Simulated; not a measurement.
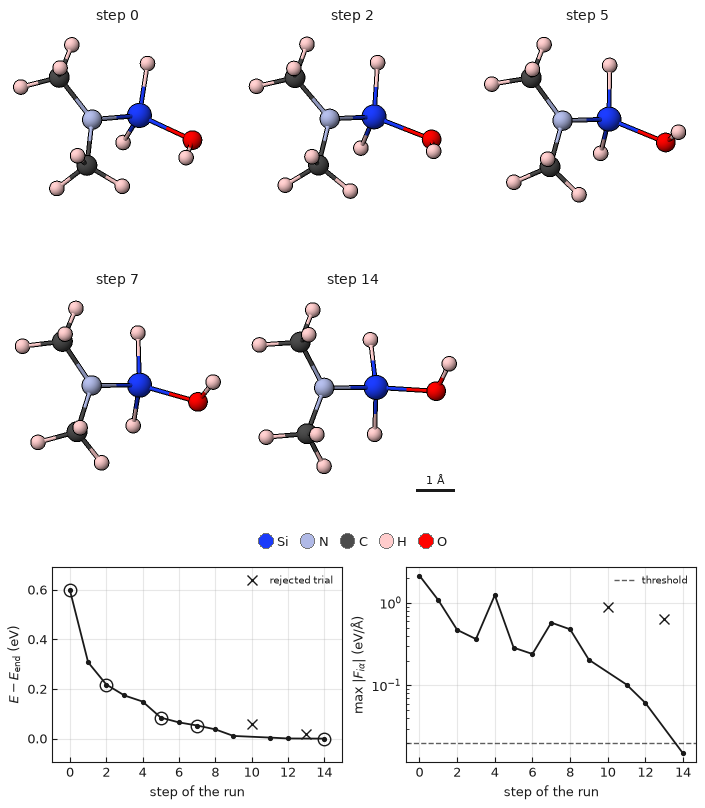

Frames of a relaxation of C2H9NOSi, marked on the history of the run. A ball-and-stick model, seen at a tilt.

The run prepares the start of a later molecular dynamics calculation, from a guessed geometry.

Theory: RKS BLYP/6-31G.

Input file:
```yaml
crystal:
  periodic: [false, false, false]
  atoms:
    - { symbol: Si, position_ang: [0.0, 0.0, 0.0] }
    - { symbol: "N", position_ang: [0.0, 0.0, 1.82] }
    - { symbol: C, position_ang: [-1.2162, -0.3762, 2.555] }
    - { symbol: H, position_ang: [-1.8642, -0.9999, 1.9045] }
    - { symbol: H, position_ang: [-0.9378, -0.9533, 3.4614] }
    - { symbol: H, position_ang: [-1.7663, 0.5401, 2.8549] }
    - { symbol: C, position_ang: [1.2162, 0.3762, 2.555] }
    - { symbol: H, position_ang: [1.4641, -0.4163, 3.2916] }
    - { symbol: H, position_ang: [2.0585, 0.4943, 1.8418] }
    - { symbol: H, position_ang: [1.0457, 1.3351, 3.0874] }
    - { symbol: H, position_ang: [1.3768, 0.0, -0.4862] }
    - { symbol: H, position_ang: [-0.6877, 1.1914, -0.4862] }
    - { symbol: O, position_ang: [-0.7913, -1.3709, -0.5594] }
    - { symbol: H, position_ang: [-1.2459, -1.8365, 0.2129] }
basis:
  gaussian: { orbitals: "6-31G" }
hamiltonian:
  xc: blyp
relax:
  f_tol: 0.02
  max_steps: 40
```

Run as
```bash
dft run input.yaml --threads 1 --pin off --max-ram 2048MiB --backend cpu --events-out ev --progress --plain --runs-dir out
```

> What happens along the run?

The largest move after the best rigid fit is that of H14, 1.74 Å. Largest moves by element: H 1.74 Å, C 0.47 Å, O 0.47 Å, Si 0.24 Å, N 0.17 Å. Among the contacts that change: Si1–O13 1.679 → 1.760 Å, Si1–H11 1.460 → 1.514 Å, Si1–H12 1.459 → 1.500 Å, Si1–N2 1.820 → 1.780 Å. Among the angles between lasting bonds that change: Si1–O13–H14 109.5° → 120.1°, N2–Si1–O13 109.5° → 119.0°, H12–Si1–O13 109.5° → 100.6°. Among other motions, groups turn about Si1–O13 by about 75°, Si1–N2 by about 40°, N2–C3 by about 30°. The energy falls by 0.597 eV in 12 accepted moves (14 points after the start). The largest force component goes from 2.1 to 0.015 eV/Å. The line search rejected the trial steps at points 10, 13 of the run, counted from 0. From step 0 to 2: H14 moves most (0.38 Å), energy −0.379 eV. From step 2 to 5: H14 moves most (0.57 Å), energy −0.133 eV. From step 5 to 7: H14 moves most (0.39 Å), energy −0.032 eV. From step 7 to 14: H14 moves most (0.48 Å), energy −0.053 eV.

```
step  E − E(0), eV  largest force component, eV/Å      note
   0        0.0000                         2.1346          
   1       -0.2897                         1.0782          
   2       -0.3792                         0.4711          
   3       -0.4233                         0.3646          
   4       -0.4478                         1.2381          
   5       -0.5125                         0.2870          
   6       -0.5319                         0.2404          
   7       -0.5443                         0.5759          
   8       -0.5599                         0.4783          
   9       -0.5864                         0.2044          
  10       -0.5373                         0.8795  rejected
  11       -0.5929                         0.1024          
  12       -0.5965                         0.0613          
  13       -0.5796                         0.6364  rejected
  14       -0.5972                         0.0150
```

Limits of the set-up: the basis has no polarisation functions, which atoms past neon need.

The BLYP/6-31G relaxation behind this (14 atoms in its input) needed 76 s of wall time on one thread of Arm Neoverse V1, with a peak memory of 0.17 GiB. The host was shared with other jobs. The program was a development build.
